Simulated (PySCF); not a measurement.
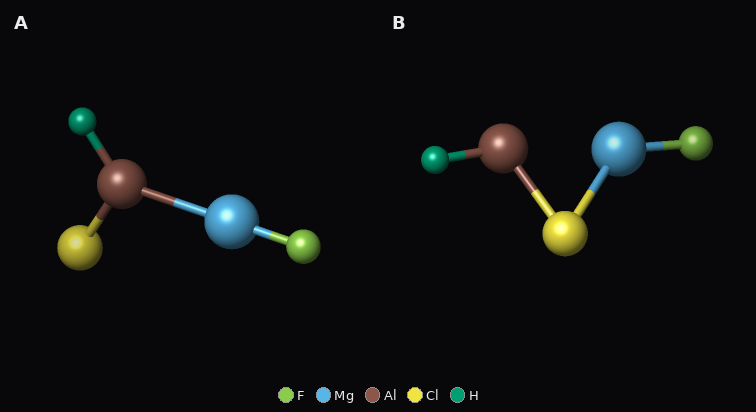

2 stationary structures of one formula. Geometries: PBE0-D4/def2-TZVP. Electronic energies: RHF-CCSD(T) (frozen core)/def2-TZVPP (PySCF 2.14.0), without zero-point energy. No frequency run is at hand to confirm each as a minimum. Each is one conformer, not always the lowest.

Rank them by energy, lowest first.

Answer. A is lowest (Cs); B lies 22.4 kJ/mol above it (Cs).

Run times: of two timed runs behind this (CCSD(T)/def2-TZVPP), the shorter needed 2.6 min of wall time and the longer 2.7 min, on 2 threads of Intel Xeon at 2.6 GHz. Shared hosts.
